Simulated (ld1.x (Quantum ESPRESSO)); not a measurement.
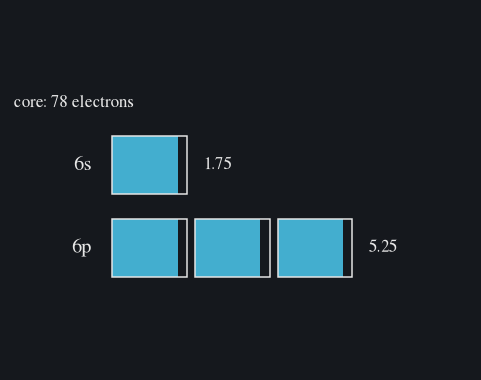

**Figure 1.** The valence shells of the reference configuration: a box for each of the 2l + 1 orbitals, shaded by the share of the shell that is filled, with the electron count at the right.

**At: pseudopotential generation**

Astatine (At, Z = 85), core [Xe] 4f14 5d10, reference valence 6s1.75 6p5.25, valence charge 7. Level asked for: PAW potential, PBE, scalar-relativistic, made with ld1.x (Quantum ESPRESSO) 7.5.

Input:
```
 &input
   title='At', zed=85., rel=1, dft='PBE', iswitch=3,
   config='[Xe] 4f14 5d10 6s1.75 6p5.25 6d-2',
   nld=3, rlderiv=2.00, eminld=-3.0, emaxld=5.0, deld=0.02
 /
 &inputp
   pseudotype=3, lpaw=.true., tm=.true., lloc=-1, rcloc=1.10,
   nlcc=.true., new_core_ps=.true.,
   which_augfun='GAUSS', rmatch_augfun=1.35,
   file_pseudopw='At.UPF', file_wfcaegen='ae.wfc', file_wfcncgen='nc.wfc', file_beta='beta', file_chi='chi', file_wfcusgen='us.wfc'
 /
5
6S  1  0   1.75   0.00  1.35  1.80  0.0
6S  1  0   0.00  -1.10  1.35  1.80  0.0
6P  2  1   5.25   0.00  1.75  1.85  0.0
6P  2  1   0.00  -0.20  1.75  1.85  0.0
6D  3  2  -2.00   0.05  1.25  1.40  0.0
 &test
   configts(1)='6s1.75 6p5.25'
 /
```

Launched with:
```bash
ld1.x < At.in > At.out
```

Log:
```
     Program LD1 v.7.5

     !!!!!!!!!!!!!!!!!!! WARNING !!!!!!!!!!!!!!!!!!!!!!!
     Message from routine ld1_readin:
     US requires at least two energies per channel 6D
     !!!!!!!!!!!!!!!!!!!!!!!!!!!!!!!!!!!!!!!!!!!!!!!!!!!
     --------------------------- All-electron run ----------------------------

     At
     scalar relativistic calculation

     atomic number is 85.00
     dft =PBE   lsd =0 sic =0 latt =0  beta=0.20 tr2=1.0E-14
     Exchange-correlation= PBE
                           (   1   4   3   4   0   0   0)
     mesh =1285 r(mesh) = 100.21809 a.u. xmin = -7.00 dx = 0.01250
     1 Ry =  13.60569312 eV, c = 137.03599908

     n l     nl                  e(Ry)          e(Ha)          e(eV)
     1 0     1S 1( 2.00)     -7051.8466     -3525.9233    -95945.2611
     2 0     2S 1( 2.00)     -1278.4310      -639.2155    -17393.9399
     2 1     2P 1( 6.00)     -1086.8902      -543.4451    -14787.8949
     3 0     3S 1( 2.00)      -311.9459      -155.9730     -4244.2402
     3 1     3P 1( 6.00)      -257.6262      -128.8131     -3505.1829
     4 0     4S 1( 2.00)       -73.4981       -36.7490      -999.9919
     4 1     4P 1( 6.00)       -55.7158       -27.8579      -758.0523
     3 2     3D 1(10.00)      -204.8705      -102.4353     -2787.4058
     5 0     5S 1( 2.00)       -13.7408        -6.8704      -186.9526
     5 1     5P 1( 6.00)        -8.6177        -4.3089      -117.2504
     4 2     4D 1(10.00)       -35.9499       -17.9749      -489.1230
     4 3     4F 1(14.00)       -14.3269        -7.1634      -194.9268
     5 2     5D 1(10.00)        -2.9411        -1.4705       -40.0155
     6 0     6S 1( 1.75)        -1.4416        -0.7208       -19.6143
     6 1     6P 1( 5.25)        -0.5017        -0.2508        -6.8258

     final scf error:  8.8E-16 reached in  26 iterations

     Etot =  -45735.626485 Ry,  -22867.813242 Ha, -622264.898739 eV

     Ekin =   52288.116507 Ry,   26144.058254 Ha,  711416.067179 eV
     Encl = -114635.898485 Ry,  -57317.949242 Ha,-1559700.855665 eV
     Eh   =   17434.387714 Ry,    8717.193857 Ha,  237206.929030 eV
     Exc  =    -822.232222 Ry,    -411.116111 Ha,  -11187.039283 eV

     normalization and overlap integrals

     s(1S/1S) =  1.000000  <r> =   0.0153  <r2> =    0.0003  r(max) =   0.0093
     s(2S/2S) =  1.000000  <r> =   0.0643  <r2> =    0.0049  r(max) =   0.0541
     s(2P/2P) =  1.000000  <r> =   0.0588  <r2> =    0.0042  r(max) =   0.0454
     s(3S/3S) =  1.000000  <r> =   0.1659  <r2> =    0.0315  r(max) =   0.1526
     s(3P/3P) =  1.000000  <r> =   0.1685  <r2> =    0.0329  r(max) =   0.1545
     s(4S/4S) =  1.000000  <r> =   0.3632  <r2> =    0.1488  r(max) =   0.3438
     s(4P/4P) =  1.000000  <r> =   0.3884  <r2> =    0.1713  r(max) =   0.3614
     s(3D/3D) =  1.000000  <r> =   0.1528  <r2> =    0.0273  r(max) =   0.1265
     s(5S/5S) =  1.000000  <r> =   0.7885  <r2> =    0.6955  r(max) =   0.7370
     s(5P/5P) =  1.000000  <r> =   0.8949  <r2> =    0.9008  r(max) =   0.8248
     s(4D/4D) =  1.000000  <r> =   0.4064  <r2> =    0.1903  r(max) =   0.3706
     s(4F/4F) =  1.000000  <r> =   0.4177  <r2> =    0.2071  r(max) =   0.3270
     s(5D/5D) =  1.000000  <r> =   1.1217  <r2> =    1.4449  r(max) =   0.9703
     s(6S/6S) =  1.000000  <r> =   1.9489  <r2> =    4.2818  r(max) =   1.7029
     s(6P/6P) =  1.000000  <r> =   2.6205  <r2> =    7.8962  r(max) =   2.1594

     ------------------------ End of All-electron run ------------------------

     --------------------- Generating PAW atomic setup --------------------

      Generating local potential from pseudized AE potential:
      Matching radius rcloc =   1.1000

      Local pseudo, rcloc= 1.113 Estimated cut-off energy=    20.21 Ry

      Computing core charge for nlcc:

       r > 1.56 : true rho core
      Core charge pseudized with two Bessel functions
      Integrated core pseudo-charge :  19.73
      Wfc-us  6S rcutus= 1.790  Estimated cut-off energy=    14.18 Ry
      Wfc-us  6S rcutus= 1.790  Estimated cut-off energy=    14.66 Ry
      Wfc-us  6P rcutus= 1.836  Estimated cut-off energy=    21.14 Ry
      Wfc-us  6P rcutus= 1.836  Estimated cut-off energy=    21.47 Ry
      Wfc-us  6D rcutus= 1.394  Estimated cut-off energy=    81.05 Ry

     Required augmentation: GAUSS   radius:    1.350000
     Message from routine us2paw:
     GAUSS augmentation functions are ususally harder than BESSEL; use BESSEL instead unless you have discontinuity in local potential

 %%%%%%%%%%%%%%%%%%%%%%%%%%%%%%%%%%%%%%%%%%%%%%%%%%%%%%%%%%%%%%%%%%%%%%%%%%%%%%
     Error in routine new_paw_hamiltonian (1):
     negative rho
 %%%%%%%%%%%%%%%%%%%%%%%%%%%%%%%%%%%%%%%%%%%%%%%%%%%%%%%%%%%%%%%%%%%%%%%%%%%%%%

     stopping ...
```

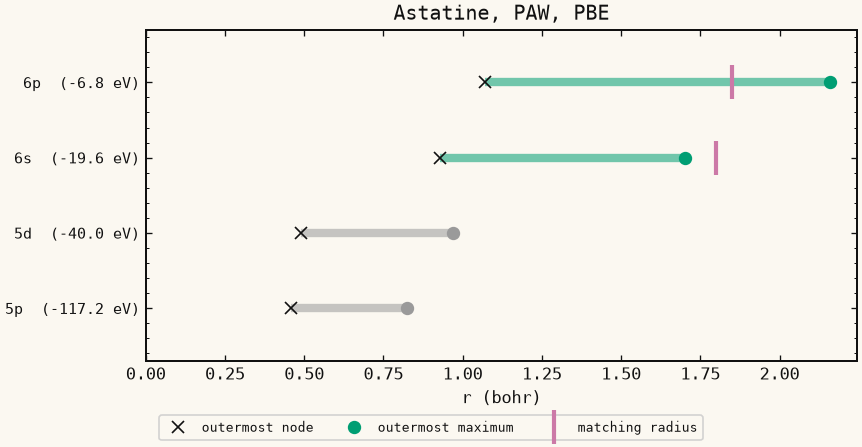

**Figure 2.** Outer shells of the all-electron reference atom: each bar runs from the outermost node (or the nucleus) to the outermost maximum of u(r); the tick is the radius chosen for the pseudo-wave. Shells without a tick have no pseudo-wave of their own. Levels, nodes and maxima are from ld1.x, scalar-relativistic.

- Radii against the shells: 6s: 1.80 bohr, outside the maximum; 6p: 1.85 bohr, between node and maximum.

What the run reported:

| quantity | value |
| --- | --- |
| outcome | ended with an error |
| hardware | 1 CPU thread, shared host |

What went wrong:

The generator stopped with the message “new_paw_hamiltonian: negative rho”. In words: the spherical valence density built from the smooth waves and the augmentation charge turned negative at some radius.

Timing: the run behind this lasted 0.23 s of wall time on one thread (processor not recorded).
